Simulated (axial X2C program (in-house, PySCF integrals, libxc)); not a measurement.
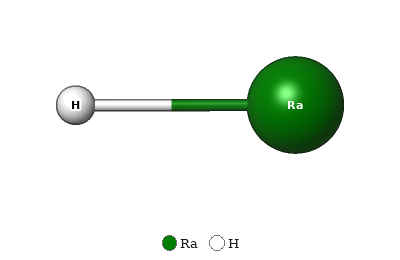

*The molecule at the reference distance of 2.321 Å.*

RaH: relativistic diatomic calculation

System: RaH, single determinant with Ω = 3/2 (not the lowest found).
Method: PBE0, two-component X2C with atomic mean-field Coulomb and Gaunt terms, Ra dyall-cv3z, H dyall-v3z (cores contracted) (axial X2C program (in-house, PySCF integrals, libxc)).

**The input**
```
{"zs": [88, 1], "q": 0, "bas": ["dyall-cv3z", "dyall-v3z"], "levels": ["PBE0", "HF", "BP86"], "cc": true, "r0": 2.33, "thr": -2.0, "nmax": 90, "npts": 10, "nst": 2, "ntry": 6}
```

The line is the task of a batch: nuclear charges, charge, bases, the levels to run, a first guess of the distance and further settings. This report covers PBE0 with spin-orbit coupling. The log is that of the reference distance 2.321 Å.

The run was one of a batch that the task file lists, launched with:
```bash
python <driver script> task.json out
```

**Log**
```
two-component X2C + atomic mean field  PBE0
basis functions 196  fitting functions 1033  grid points 5063
iter        total energy     max residual
   1     -24999.839337385     1.18e-01
   2     -24999.841118263     8.38e-04
   3     -24999.841121085     1.28e-04
   4     -24999.841121202     5.75e-05
   5     -24999.841121270     2.90e-05
   6     -24999.841121289     1.96e-05
   7     -24999.841121308     9.74e-06
   8     -24999.841121316     1.39e-05
converged
one-electron -34024.03411147  Coulomb 9478.40532274  exact exchange -110.35577978  xc functional -337.89919408  nuclear repulsion 20.06359094  atomic mean-field constant -26.02094967
```

**The points of the curve**

| R (Å) | E (hartree) | dipole (D; origin at the first atom, positive when the second is positive) | highest filled (eV) | lowest empty (eV) |
| --- | --- | --- | --- | --- |
| 2.019 | −24999.830120 | −1.19 | −1.81 | −2.29 |
| 2.112 | −24999.836301 | −1.57 | −1.84 | −2.30 |
| 2.182 | −24999.839102 | −1.86 | −1.85 | −2.30 |
| 2.251 | −24999.840634 | −2.14 | −1.87 | −2.31 |
| 2.321 | −24999.841121 | −2.42 | −1.89 | −2.33 |
| 2.402 | −24999.840625 | −2.74 | −1.92 | −2.34 |
| 2.483 | −24999.839217 | −3.06 | −1.95 | −2.36 |
| 2.588 | −24999.836399 | −3.46 | −1.98 | −2.38 |
| 2.716 | −24999.831872 | −3.94 | −2.02 | −2.41 |

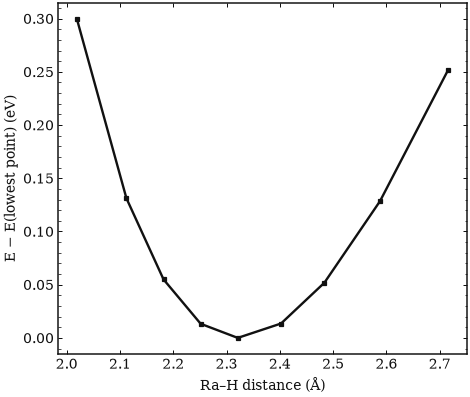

*Energy at 9 bond lengths, for one set of occupations held fixed; the line joins the points.*

A polynomial of degree 6 through 9 points gives rₑ = 2.324 Å, ωₑ = 1133 cm⁻¹, ωₑxₑ = 15 cm⁻¹ and Bₑ = 3.112 cm⁻¹. The minimum lies 0.13 eV below Ra + H, each computed as one determinant at the same level.

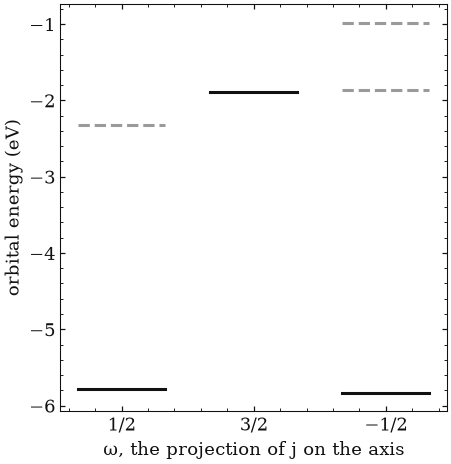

*Orbital energies near the frontier at 2.32 Å, filled (solid) and empty (dashed).*

The highest filled spinor (3/2; 58 % Ra d, 41 % Ra p) lies at −1.89 eV, the lowest empty one (1/2; 66 % Ra s, 18 % Ra p) at −2.33 eV.

**Key numbers**

```tsv
quantity	value
outcome	converged
bond length rₑ	2.324 Å
ωₑ	1133 cm⁻¹
energy at the minimum	−24999.84112 hartree
hardware	1 thread of AMD EPYC (Zen 3), 24 GiB of memory available, shared host
wall time	8.2 s
peak memory	0.72 GiB
```

**Remarks**

To bear in mind: at long range the curve rises above Ra + H, so this determinant doesn't dissociate to them; 9 of the 10 points asked for were kept; at every distance an empty level lies below a filled one, since the occupations are held fixed.
